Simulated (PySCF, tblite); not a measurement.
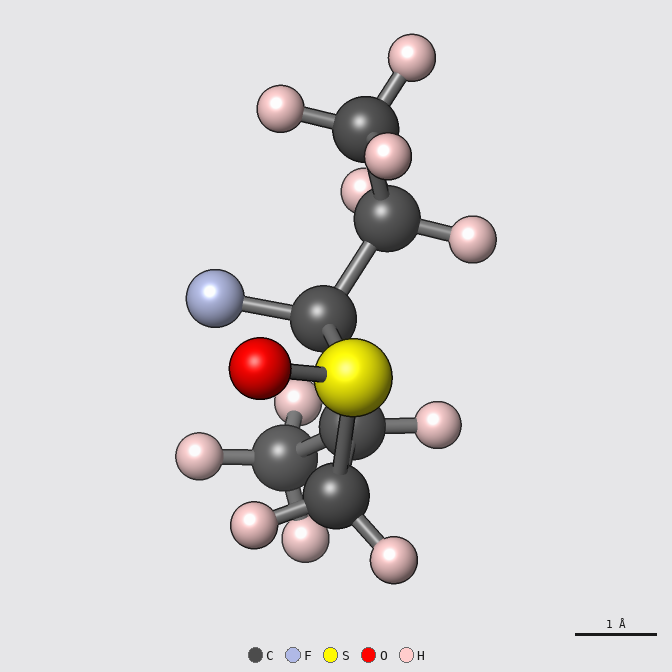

The geometry was computed by an optimisation with GFN2-xTB. A GFN2-xTB frequency run at this geometry shows a minimum.

What does the picture show?

It has 20 atoms: 6 carbon, 11 hydrogen, 1 fluorine, 1 oxygen and 1 sulfur (C6H11FOS). Its SMILES string is `CC[C@@]1(F)[C@H](C)C[S@@]1=O`. Independent rings (smallest set): 1 of 4 members. Among its groups: sulfoxide, C–F bond. The point group is C1. Coordination, clear cases only: 4 C tetrahedral; 1 S trigonal pyramidal.

More results for the same structure follow; atom numbers are the same in all pictures, views and colours differ.

## Shape

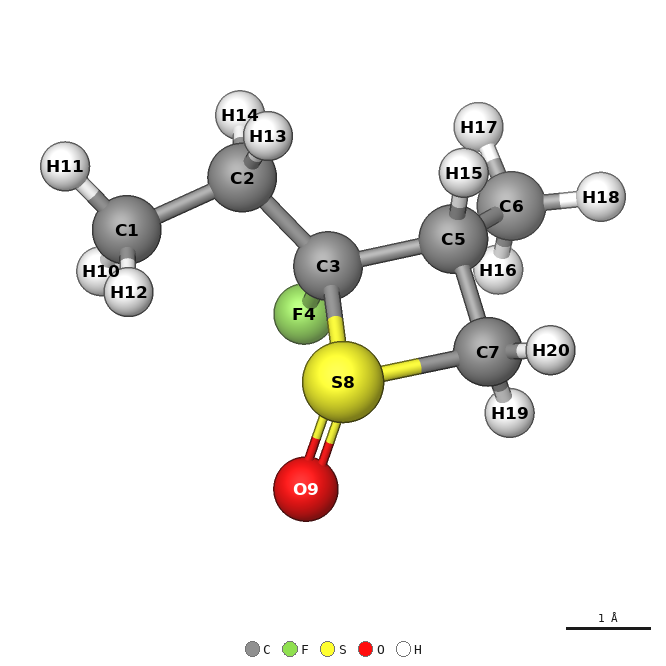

The atoms are numbered. A GFN2-xTB frequency run at this geometry shows a minimum.

List the bonds and their lengths. Leave out bonds to hydrogen.

```csv
bond,length (Å),order
C1–C2,1.525,single
C2–C3,1.513,single
C3–F4,1.368,single
C3–C5,1.537,single
C3–S8,1.910,single
C5–C6,1.521,single
C5–C7,1.528,single
C7–S8,1.865,single
S8–O9,1.454,double
```

## Quadrupole coupling

A GFN2-xTB frequency run at this geometry shows a minimum. Electric field gradients from the ground-state density, PBE0/pcSseg-1 (PySCF 2.14.0), non-relativistic apart from any core potentials.

Give the largest field-gradient component, the quadrupole coupling constant and the asymmetry for 33S at S8 (Q = −67.81 mb), 17O at O9 (Q = −25.6 mb), 2H at H10 (Q = 2.86 mb), 2H at H11 (Q = 2.86 mb).

| atom | V_zz (a.u.) | e²qQ/h (MHz) | η |
| --- | --- | --- | --- |
| S8 | −1.893 | 30.2 | 0.14 |
| O9 | 1.600 | −9.62 | 0.54 |
| H10 | 0.312 | 0.210 | 0.02 |
| H11 | 0.317 | 0.213 | 0.02 |

## NMR shielding

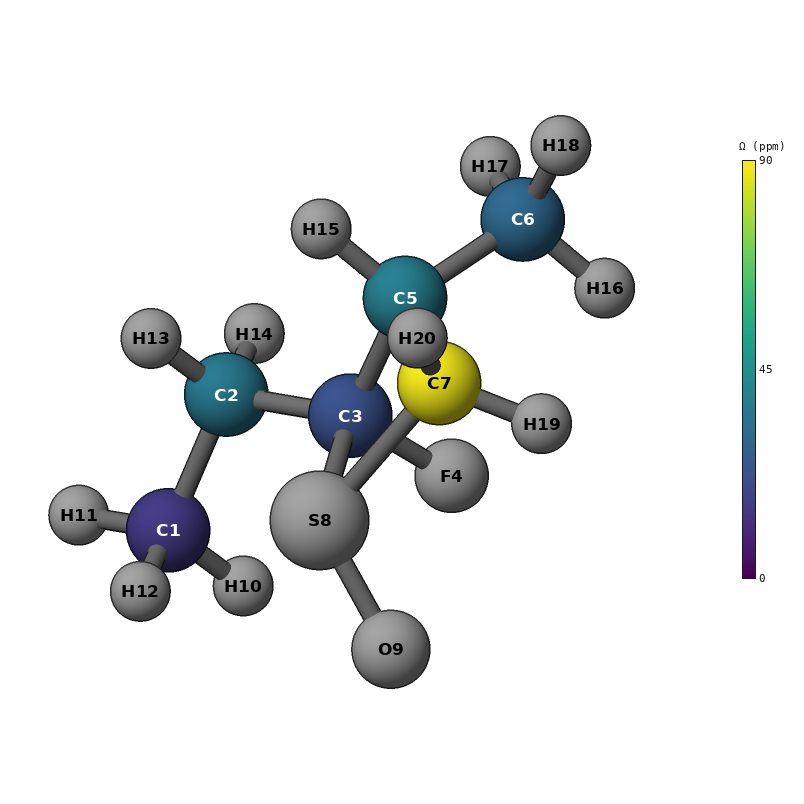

The C atoms are coloured by the span of their shielding tensor. A GFN2-xTB frequency run at this geometry shows a minimum. Level of theory: GIAO PBE0/pcSseg-1 NMR shielding, non-relativistic, gas phase (PySCF 2.14.0). Principal shieldings σ11 ≤ σ22 ≤ σ33, span Ω = σ33 − σ11, skew κ = 3(σiso − σ22)/Ω.

> Which C atom has the most anisotropic shielding?

C7, with a span of 88 ppm.

Give the shielding tensors of the C atoms.

```tsv
atom	σ11	σ22	σ33	σiso	Ω	κ
C1	170.3	177.1	186.1	177.8	15.8	0.15
C2	135.5	149.3	171.5	152.1	36.0	0.23
C3	59.8	68.6	82.4	70.2	22.7	0.22
C5	132.3	147.5	170.3	150.0	38.0	0.20
C6	157.3	168.1	187.8	171.1	30.5	0.29
C7	84.5	126.4	172.3	127.7	87.8	0.04
```

Shieldings and span in ppm.

## Electronic properties

A GFN2-xTB frequency run at this geometry shows a minimum. Properties computed with PBE0/pcSseg-1, gas phase (PySCF 2.14.0).

> Give the HOMO energy (Kohn–Sham orbital) at this level.

−6.54 eV.

> What is the HOMO–LUMO gap?

6.89 eV.

> What is the dipole moment?

4.66 D.

Wall time with 20 atoms in the input: PBE0/pcSseg-1 NMR shielding in PySCF, 1.7 min, on one thread of Intel Xeon at 2.7 GHz. Time covers all that its run computed. The hosts were shared with other jobs.
